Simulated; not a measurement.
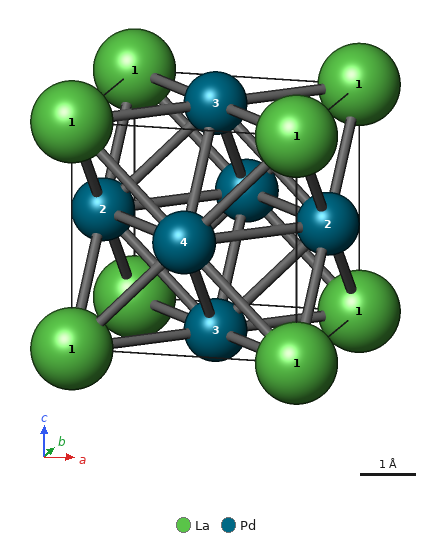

The starting structure (ball-and-stick view of the cell of the calculation, seen slightly off an axis; atoms are numbered from 1 in the order of the input). An atom can appear more than once, as a periodic image. Near neighbours in the periodic cell (some may lie outside the picture): La has 12 Pd at 3.00 Å; Pd has 4 La at 3.00 Å and 8 Pd at 3.00 Å.

**Run report: LaPd3, geometry relaxation (part 1 of 2)**

LaPd3 (Pm-3m, 4 atoms in the cell), computed with DFT, PBE, plane waves, PAW, no spin polarisation.

The structure was built on a prototype by a generator; it need not be a known phase. Figures and captions count atoms from 1; the log counts them from 0 in places.

Input file
```yaml
crystal:
  lattice:
    - [4.24204549, 0.0, 0.0]
    - [0.0, 4.24204549, 0.0]
    - [0.0, 0.0, 4.24204549]
  atoms:
    - { symbol: La, position: [0.0, 0.0, 0.0] }
    - { symbol: Pd, position: [0.0, 0.5, 0.5] }
    - { symbol: Pd, position: [0.5, 0.5, 0.0] }
    - { symbol: Pd, position: [0.5, 0.0, 0.5] }
basis:
  ecutwfc: 420
  ecutrho_ratio: 4
kpoints:
  mp_grid: { grid: [8, 8, 8], shift: [0.5, 0.5, 0.5] }
hamiltonian:
  xc: pbe
scf:
  occupations: { method: gaussian, width: 0.05 }
  convergence: { dr2_threshold: 1.0e-11 }
output:
  forces: true
  eigenvalues: true
  stress: true
relax:
  adjacent_minimum: "off"
  f_tol: 0.005
  max_steps: 80
  cell: { stress_tol: 0.05 }
```

Hardware: 8 threads of Arm Neoverse V2, 24 GiB of memory available, shared host.

Command:
```bash
dft run input.yaml --threads 8 --pin off --max-ram 14336MiB --backend cpu --events-out ev --progress --plain --runs-dir out
```

The program's output
```
Engine: dft, aarch64-unknown-linux-gnu
Pseudopotentials: kind: paw
Pseudopotential: La, paw, valence charge 11, recommended cutoff 420 eV (normal), La.paw
Pseudopotential: Pd, paw, valence charge 18, recommended cutoff 420 eV (normal), Pd.paw
Functional definition: PBE
  parameter kappa = 0.804
  parameter beta = 0.06672455060314922
  exchange = pbe_x(kappa = kappa, mu = beta*pi^2/3)
  correlation = pbe_c(beta = beta)
Crystal: 4 atoms, lattice volume = 76.335 Å³
Basis set: ecut = 420 eV, 1503 PW (Γ), exchange–correlation on 60×60×60 points (8 copies of the dense FFT grid, shifted against one another)
Bands: 39, of which v1, the nominal top of the filled ones, is band 33 counted from 1 (32 counted from 0)
Symmetry: 48 space group operations
Space group: Pm-3m (ITA 221), of the structure as read, at distance tolerance 4.2e-5 Å
k-points: 20 of 512
Non-local potential: La, projectors of the file, l = 0: 3, l = 1: 2, l = 2: 2, l = 3: 3
Non-local potential: Pd, projectors of the file, l = 0: 2, l = 1: 2, l = 2: 2, l = 3: 1
PAW form: soft (Blöchl's): semilocal exchange-correlation on the pseudo side does not see the compensation charge
PAW one-centre angular grid: La, 590 points (default); XC on 64 Gauss nodes
PAW one-centre angular grid: Pd, 590 points (default); XC on 64 Gauss nodes
Initial density: superposition of atomic densities (neutral atoms: chi_scale 0, normalization atom), corrected by the library's trained network
Initial wavefunctions: pseudopotential atomic-orbital guess
Functional: x = pbe(κ = 0.804, μ = 0.2195149727645171), c = pbe(β = 0.06672455060314922)
SCF iter   1: F=—  HF=-27171.807484 eV  |F-HF|=—  |Δ(HF+E_count)|=         —  Δρ=1.40e-3  dr2=1.50e-3  ethr=1.77e-3  ⟨swp⟩=4.5  Hψ=2666  notcnv=0
preconditioner: auto → Resta (q_TF=auto, 2.656 Å⁻¹)  ε∞=15.6  [insulator: Δε(μ)=0.169 eV  Ē_g=6.941 eV  σ=0.050 eV  W_gap=0.73  n_scr=26 (ndim 8)  ℏωp=26.5 eV  f_vac=0.000  D(μ)=2.31/eV (n_scr^D=18)  ε∞_Penn≈15.6]
SCF iter   2: F=—  HF=-27171.807211 eV  |F-HF|=—  |Δ(HF+E_count)|=   2.73e-4  Δρ=8.24e-4  dr2=6.72e-4  ethr=2.31e-6  ⟨swp⟩=3.0  Hψ=1610  notcnv=0  defer=1
SCF iter   3: F=—  HF=-27171.807238 eV  |F-HF|=—  |Δ(HF+E_count)|=   2.68e-5  Δρ=1.70e-4  dr2=1.60e-5  ethr=1.03e-6  ⟨swp⟩=2.0  Hψ=1060  notcnv=0  defer=1
SCF iter   4: F=—  HF=-27171.807337 eV  |F-HF|=—  |Δ(HF+E_count)|=   9.90e-5  Δρ=5.32e-5  dr2=2.88e-6  ethr=2.47e-8  ⟨swp⟩=2.2  Hψ=1335  notcnv=0  defer=1
SCF iter   5: F=—  HF=-27171.807331 eV  |F-HF|=—  |Δ(HF+E_count)|=   5.35e-6  Δρ=2.09e-5  dr2=3.62e-7  ethr=4.43e-9  ⟨swp⟩=2.0  Hψ=1103  notcnv=0  defer=1
SCF iter   6: F=—  HF=-27171.807331 eV  |F-HF|=—  |Δ(HF+E_count)|=   3.74e-8  Δρ=5.85e-6  dr2=1.81e-8  ethr=5.56e-10  ⟨swp⟩=2.1  Hψ=1251  notcnv=0  defer=1
SCF iter   7: F=—  HF=-27171.807331 eV  |F-HF|=—  |Δ(HF+E_count)|=   8.24e-9  Δρ=1.15e-6  dr2=9.64e-10  ethr=2.78e-11  ⟨swp⟩=2.0  Hψ=1288  notcnv=0  defer=1
SCF iter   8: F=—  HF=-27171.807331 eV  |F-HF|=—  |Δ(HF+E_count)|=  1.67e-10  Δρ=2.44e-7  dr2=4.27e-11  ethr=1.48e-12  ⟨swp⟩=2.0  Hψ=1149  notcnv=0  defer=1
SCF iter   9: F=-27171.807331 eV  HF=-27171.807331 eV  |F-HF|=7.28e-12  |Δ(HF+E_count)|=  1.46e-11  Δρ=4.07e-8  dr2=1.46e-12  ethr=1.00e-12  ⟨swp⟩=9.6  Hψ=3817  notcnv=0
SCF 1 converged in 9 iterations: F = -27171.807331 eV  dr2 = 1.46e-12
  greatest PAW one-centre occupation: 0.999 electrons in one spin orbital (limit 2), on the Pd atom at site 3 (counted from 0), in its partial waves of l = 0
relax step   1: F+E_penalty+E_count = -27171.80733118 eV  Δ(F+E_penalty+E_count) = +0.000e0 eV  max|allowed force component| = 5.410e-29 eV/Å  Δτ_max = 0.0000 Å  P = -0.782 GPa  Ω = 76.335 Å³  (9 SCF iters, accepted)
Crystal: 4 atoms, lattice volume = 74.981 Å³
Basis set: ecut = 420 eV, 1419 PW (Γ), exchange–correlation on 60×60×60 points (8 copies of the dense FFT grid, shifted against one another)
Initial density: handed on by an earlier stage of this run
Initial wavefunctions: those handed on with the density
iter 1 solved again at ethr=4.24e-5 eV; its pass at ethr=3.10e-3 eV (dr2=2.76e-2 eV) is discarded
SCF iter   1: F=—  HF=-27171.811115 eV  |F-HF|=—  |Δ(HF+E_count)|=         —  Δρ=4.16e-3  dr2=2.67e-2  ethr=4.24e-5  ⟨swp⟩=1.8  Hψ=3828  notcnv=0
preconditioner: auto → Resta (q_TF=auto, 2.664 Å⁻¹)  ε∞=15.7  [insulator: Δε(μ)=0.167 eV  Ē_g=6.986 eV  σ=0.050 eV  W_gap=0.71  n_scr=26 (ndim 8)  ℏωp=26.8 eV  f_vac=0.000  D(μ)=2.24/eV (n_scr^D=18)  ε∞_Penn≈15.7]
SCF iter   2: F=—  HF=-27171.806991 eV  |F-HF|=—  |Δ(HF+E_count)|=   4.12e-3  Δρ=1.53e-3  dr2=4.21e-3  ethr=4.11e-5  ⟨swp⟩=2.2  Hψ=1196  notcnv=0
SCF iter   3: F=—  HF=-27171.806124 eV  |F-HF|=—  |Δ(HF+E_count)|=   8.67e-4  Δρ=4.70e-4  dr2=3.59e-4  ethr=6.47e-6  ⟨swp⟩=2.0  Hψ=1248  notcnv=0
SCF iter   4: F=—  HF=-27171.806033 eV  |F-HF|=—  |Δ(HF+E_count)|=   9.13e-5  Δρ=9.59e-5  dr2=6.70e-6  ethr=5.53e-7  ⟨swp⟩=2.0  Hψ=1326  notcnv=0
SCF iter   5: F=—  HF=-27171.806137 eV  |F-HF|=—  |Δ(HF+E_count)|=   1.04e-4  Δρ=1.78e-5  dr2=2.64e-7  ethr=1.03e-8  ⟨swp⟩=2.0  Hψ=1186  notcnv=0
SCF iter   6: F=—  HF=-27171.806131 eV  |F-HF|=—  |Δ(HF+E_count)|=   5.96e-6  Δρ=3.36e-6  dr2=9.56e-9  ethr=4.05e-10  ⟨swp⟩=2.0  Hψ=1366  notcnv=0
SCF iter   7: F=—  HF=-27171.806131 eV  |F-HF|=—  |Δ(HF+E_count)|=  8.59e-10  Δρ=8.52e-7  dr2=6.38e-10  ethr=1.47e-11  ⟨swp⟩=2.0  Hψ=1271  notcnv=0
SCF iter   8: F=—  HF=-27171.806131 eV  |F-HF|=—  |Δ(HF+E_count)|=  5.82e-11  Δρ=1.94e-7  dr2=3.04e-11  ethr=1.00e-12  ⟨swp⟩=2.0  Hψ=1175  notcnv=0
SCF iter   9: F=-27171.806131 eV  HF=-27171.806131 eV  |F-HF|=3.64e-12  |Δ(HF+E_count)|=    0.00e0  Δρ=3.35e-8  dr2=5.45e-13  ethr=1.00e-12  ⟨swp⟩=6.8  Hψ=3681  notcnv=0
the search or the solves at the SCF's close seem to have found levels that the self-consistency loop had missed (the run counts 1). By its estimate they hold under 1e-12 electrons; where the run keeps them, the occupations were computed again with them
SCF 2 converged in 9 iterations: F = -27171.806131 eV  dr2 = 5.45e-13
  greatest PAW one-centre occupation: 0.999 electrons in one spin orbital (limit 2), on the Pd atom at site 1 (counted from 0), in its partial waves of l = 0
relax step   2: F+E_penalty+E_count = -27171.80613106 eV  Δ(F+E_penalty+E_count) = +1.200e-3 eV  max|allowed force component| = 1.617e-29 eV/Å  Δτ_max = 0.0000 Å  P = +1.176 GPa  Ω = 74.981 Å³  energy of the carried Pulay correction = +3.196e-4 eV  (9 SCF iters, rejected (line search))
Crystal: 4 atoms, lattice volume = 75.789 Å³
iter 1 solved again at ethr=1.41e-5 eV; its pass at ethr=3.10e-3 eV (dr2=9.16e-3 eV) is discarded
SCF iter   1: F=—  HF=-27171.810575 eV  |F-HF|=—  |Δ(HF+E_count)|=         —  Δρ=2.47e-3  dr2=9.51e-3  ethr=1.41e-5  ⟨swp⟩=1.8  Hψ=3746  notcnv=0
preconditioner: auto → Resta (q_TF=auto, 2.659 Å⁻¹)  ε∞=15.4  [insulator: Δε(μ)=0.157 eV  Ē_g=7.023 eV  σ=0.050 eV  W_gap=0.73  n_scr=26 (ndim 8)  ℏωp=26.6 eV  f_vac=0.000  D(μ)=2.30/eV (n_scr^D=18)  ε∞_Penn≈15.4]
SCF iter   2: F=—  HF=-27171.809085 eV  |F-HF|=—  |Δ(HF+E_count)|=   1.49e-3  Δρ=9.15e-4  dr2=1.53e-3  ethr=1.41e-5  ⟨swp⟩=2.2  Hψ=1178  notcnv=0
SCF iter   3: F=—  HF=-27171.808771 eV  |F-HF|=—  |Δ(HF+E_count)|=   3.14e-4  Δρ=2.79e-4  dr2=1.26e-4  ethr=2.35e-6  ⟨swp⟩=2.0  Hψ=1121  notcnv=0
SCF iter   4: F=—  HF=-27171.808739 eV  |F-HF|=—  |Δ(HF+E_count)|=   3.15e-5  Δρ=5.85e-5  dr2=2.54e-6  ethr=1.94e-7  ⟨swp⟩=2.0  Hψ=1289  notcnv=0
SCF iter   5: F=—  HF=-27171.808831 eV  |F-HF|=—  |Δ(HF+E_count)|=   9.16e-5  Δρ=1.12e-5  dr2=1.13e-7  ethr=3.90e-9  ⟨swp⟩=2.0  Hψ=1202  notcnv=0
SCF iter   6: F=—  HF=-27171.808831 eV  |F-HF|=—  |Δ(HF+E_count)|=   3.47e-9  Δρ=2.17e-6  dr2=4.51e-9  ethr=1.73e-10  ⟨swp⟩=2.0  Hψ=1328  notcnv=0
SCF iter   7: F=—  HF=-27171.808831 eV  |F-HF|=—  |Δ(HF+E_count)|=  2.07e-10  Δρ=4.85e-7  dr2=1.94e-10  ethr=6.93e-12  ⟨swp⟩=2.0  Hψ=1299  notcnv=0
SCF iter   8: F=—  HF=-27171.808831 eV  |F-HF|=—  |Δ(HF+E_count)|=  2.91e-11  Δρ=1.17e-7  dr2=1.15e-11  ethr=1.00e-12  ⟨swp⟩=1.2  Hψ=815  notcnv=0
SCF iter   9: F=-27171.808831 eV  HF=-27171.808831 eV  |F-HF|=0.00e0  |Δ(HF+E_count)|=    0.00e0  Δρ=2.04e-8  dr2=2.01e-13  ethr=1.00e-12  ⟨swp⟩=6.8  Hψ=3712  notcnv=0
SCF 3 converged in 9 iterations: F = -27171.808831 eV  dr2 = 2.01e-13
relax step   3: F+E_penalty+E_count = -27171.80883080 eV  Δ(F+E_penalty+E_count) = -1.500e-3 eV  max|allowed force component| = 1.703e-29 eV/Å  Δτ_max = 0.0000 Å  P = -0.017 GPa  Ω = 75.789 Å³  energy of the carried Pulay correction = +1.283e-4 eV  (9 SCF iters, accepted)
Initial wavefunctions: pseudopotential atomic-orbital guess (no wavefunctions were taken with the density)
iter 1 solved again at ethr=8.47e-9 eV; its pass at ethr=3.10e-3 eV (dr2=5.51e-6 eV) is discarded
SCF iter   1: F=—  HF=-27171.808591 eV  |F-HF|=—  |Δ(HF+E_count)|=         —  Δρ=1.46e-5  dr2=2.82e-8  ethr=8.47e-9  ⟨swp⟩=4.1  Hψ=5477  notcnv=0
preconditioner: auto → Resta (q_TF=auto, 2.659 Å⁻¹)  ε∞=15.5  [insulator: Δε(μ)=0.162 eV  Ē_g=6.989 eV  σ=0.050 eV  W_gap=0.72  n_scr=26 (ndim 8)  ℏωp=26.6 eV  f_vac=0.000  D(μ)=2.29/eV (n_scr^D=18)  ε∞_Penn≈15.5]
SCF iter   2: F=—  HF=-27171.808684 eV  |F-HF|=—  |Δ(HF+E_count)|=   9.31e-5  Δρ=7.42e-6  dr2=7.96e-9  ethr=4.34e-11  ⟨swp⟩=2.4  Hψ=1436  notcnv=0
SCF iter   3: F=—  HF=-27171.808684 eV  |F-HF|=—  |Δ(HF+E_count)|=   5.34e-9  Δρ=1.33e-6  dr2=2.08e-10  ethr=1.22e-11  ⟨swp⟩=2.4  Hψ=1421  notcnv=0
SCF iter   4: F=—  HF=-27171.808684 eV  |F-HF|=—  |Δ(HF+E_count)|=  2.76e-10  Δρ=1.80e-7  dr2=1.17e-11  ethr=1.00e-12  ⟨swp⟩=2.3  Hψ=1388  notcnv=0
iter 5 did not close the SCF: its close was put off for the readings that it lacked (scf_convergence_deferred on its scf_iter line)
SCF iter   5: F=-27171.808684 eV  HF=-27171.808684 eV  |F-HF|=0.00e0  |Δ(HF+E_count)|=  1.09e-11  Δρ=1.39e-8  dr2=2.65e-13  ethr=1.00e-12  ⟨swp⟩=1.0  Hψ=780  notcnv=0
iter 6 did not close the SCF: its close was put off for the readings that it lacked (scf_convergence_deferred on its scf_iter line)
SCF iter   6: F=-27171.808684 eV  HF=-27171.808684 eV  |F-HF|=7.28e-12  |Δ(HF+E_count)|=    0.00e0  Δρ=3.89e-9  dr2=1.80e-14  ethr=1.00e-12  ⟨swp⟩=1.0  Hψ=780  notcnv=0
iter 7 did not close the SCF: its close was put off for the readings that it lacked (scf_convergence_deferred on its scf_iter line)
SCF iter   7: F=-27171.808684 eV  HF=-27171.808684 eV  |F-HF|=0.00e0  |Δ(HF+E_count)|=  3.64e-12  Δρ=1.39e-9  dr2=1.06e-15  ethr=1.00e-12  ⟨swp⟩=1.0  Hψ=780  notcnv=0
iter 8 did not close the SCF: its close was put off for the readings that it lacked (scf_convergence_deferred on its scf_iter line)
SCF iter   8: F=-27171.808684 eV  HF=-27171.808684 eV  |F-HF|=3.64e-12  |Δ(HF+E_count)|=    0.00e0  Δρ=6.16e-10  dr2=1.29e-16  ethr=1.00e-12  ⟨swp⟩=1.0  Hψ=780  notcnv=0
SCF iter   9: F=-27171.808684 eV  HF=-27171.808684 eV  |F-HF|=3.64e-12  |Δ(HF+E_count)|=  3.64e-12  Δρ=1.17e-10  dr2=5.54e-18  ethr=1.00e-12  ⟨swp⟩=3.8  Hψ=2111  notcnv=0
SCF 4 converged in 9 iterations: F = -27171.808684 eV  dr2 = 5.54e-18
  greatest PAW one-centre occupation: 0.999 electrons in one spin orbital (limit 2), on the Pd atom at site 2 (counted from 0), in its partial waves of l = 0
relax step   4: F+E_penalty+E_count = -27171.80868409 eV  Δ(F+E_penalty+E_count) = +1.467e-4 eV  max|allowed force component| = 2.018e-29 eV/Å  Δτ_max = 0.0000 Å  P = -0.013 GPa  Ω = 75.789 Å³  stress off target by 1.30e-2 GPa  SCF on the basis re-selected at this cell (its energy is not comparable with the rows above)  (9 SCF iters)
```

Cost: the run behind this (4 atoms in its input) took 2.3 s of wall time on 8 threads of Arm Neoverse V2. The machine was shared, and the program was a development build.
